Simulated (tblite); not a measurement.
## Frequency calculation of C$_{5}$F$_{12}$NO$_{4}$S$_{2}$ (charge −1)

System: C$_{5}$F$_{12}$NO$_{4}$S$_{2}$, charge −1, SMILES O=S(=O)(F)[N-]S(=O)(=O)C(F)(F)C(F)(F)C(F)(F)C(F)(F)C(F)(F)F.
Method: GFN2-xTB harmonic vibrations, gas phase (tblite 0.8.0).

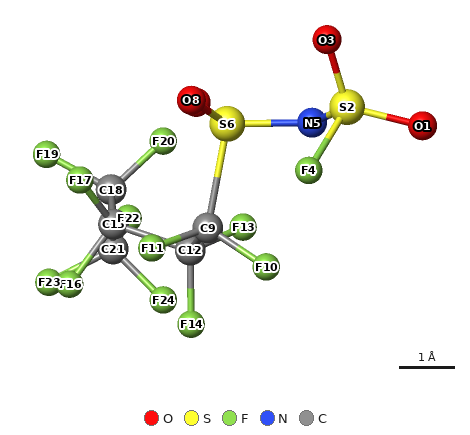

*The structure (ball-and-stick view, seen at a tilt; atoms are numbered from 1 in the order of the input).*

Bond lengths as drawn: C–C 1.54 to 1.56 Å, C–F 1.33 to 1.36 Å, C–S 1.94 Å, F–S 1.65 Å, N–S 1.55 to 1.58 Å and O–S 1.42 to 1.44 Å.

Input:
```
{"job": {"kind": "ir", "xc": "GFN2-xTB", "basis": "xTB"}, "charge": -1, "multiplicity": 1}
O      4.860048     0.932410    -1.644276
S      4.224654     0.503385    -0.443996
O      4.937089     0.696282     0.769296
F      4.110612    -1.133764    -0.625065
N      2.706761     0.940857    -0.410452
S      1.864601     0.191979     0.657999
O      0.758016     0.973593     1.139368
O      2.558313    -0.617844     1.599349
C      0.879044    -1.066396    -0.443085
F      1.494366    -1.258231    -1.629249
F      0.786937    -2.287460     0.134091
C     -0.532820    -0.534000    -0.725502
F     -0.471615     0.710522    -1.228533
F     -1.135261    -1.263162    -1.707189
C     -1.482788    -0.590937     0.513848
F     -2.383036    -1.590161     0.292948
F     -0.867020    -0.944897     1.642167
C     -2.339374     0.690793     0.772884
F     -2.833562     0.609916     2.028637
F     -1.684603     1.846864     0.690999
C     -3.570987     0.772520    -0.186790
F     -4.091075     1.997941    -0.160937
F     -4.533670    -0.067699     0.187121
F     -3.261671     0.499348    -1.447688
```

The first line tells a small driver script what to run in tblite; the rest is the geometry in Å.

Launch command:
```bash
OMP_NUM_THREADS=2 python <driver script> task.json out
```

What the program printed:
```
mode    cm-1     km/mol
  1       9.9      0.07
  2      21.8      0.24
  3      41.2      0.45
  4      45.2      0.03
  5      51.4      1.05
  6      59.1      0.25
  7      81.8      0.32
  8      92.8      2.16
  9     128.9      0.67
 10     137.2      1.13
 11     143.8      1.61
 12     145.0      5.16
 13     157.6      2.39
 14     190.3      5.44
 15     195.0      4.75
 16     223.1      2.26
 17     240.8      5.04
 18     246.4      1.91
 19     253.5      2.54
 20     258.3      7.17
 21     264.0      4.15
 22     284.9     16.27
 23     306.7      1.16
 24     309.4      2.20
 25     320.2      3.19
 26     321.2     12.04
 27     349.1      7.01
 28     363.4     12.12
 29     384.5     40.98
 30     390.9     35.30
 31     409.1     21.26
 32     413.8     10.95
 33     442.7     33.06
 34     452.0     34.61
 35     484.1      4.41
 36     498.9    195.25
 37     511.5    335.78
 38     532.9      0.71
 39     546.9     17.06
 40     561.6     44.24
 41     577.4     29.83
 42     597.9     16.02
 43     634.9    118.93
 44     639.5    298.42
 45     683.6     62.14
 46     787.9    114.42
 47     861.2    315.65
 48     886.5     17.22
 49     975.2    111.02
 50    1027.5     16.63
 51    1033.8    364.00
 52    1043.9     29.45
 53    1077.8     39.48
 54    1080.6     25.98
 55    1105.6    155.89
 56    1114.0     84.01
 57    1117.1    460.73
 58    1130.6    231.85
 59    1147.3    329.66
 60    1157.7    497.64
 61    1170.9    554.34
 62    1175.4    173.28
 63    1190.8     41.26
 64    1222.3     20.58
 65    1277.1    411.00
 66    1306.2    793.01
```

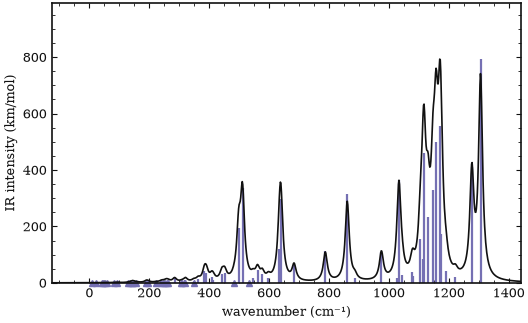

*Harmonic infrared spectrum, unscaled: sticks (degenerate modes added up, dark ones marked on the axis) with a Lorentzian envelope of 16 cm⁻¹ full width, scaled to the tallest stick.*

66 modes from 10 to 1306 cm⁻¹, none imaginary. The strongest line is at 1306 cm⁻¹ (793 km/mol).

Summary:

```tsv
quantity	value
outcome	converged
total energy	−2543.3304 eV
zero-point energy	52.7420 kcal/mol
hardware	2 CPU threads, shared host
wall time	3.6 s (CPU time 4.2 s)
peak memory	0.18 GiB
```

Hardware: 2 threads of Intel Xeon 6975P-C. The machine was shared with other jobs.
